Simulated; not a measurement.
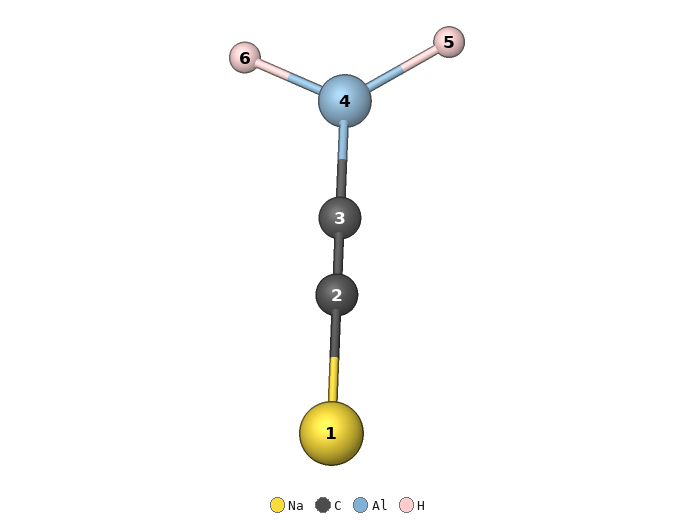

Atoms carry their numbers in the input. The computed structure is the end point of a PBE0-D4/def2-TZVP optimisation. No frequency run is at hand to confirm it as a minimum.

Which atoms are bonded, and how long are the bonds?

```
  bond  length (Å)
Na1–C2       2.227
 C2–C3       1.235
C3–Al4       1.878
Al4–H5       1.591
Al4–H6       1.591
```

The PBE0-D4/def2-TZVP run behind this (6 atoms in its input) needed 15 s of wall time on 2 threads of Arm Neoverse V1. The host was shared, and the program was a development build.
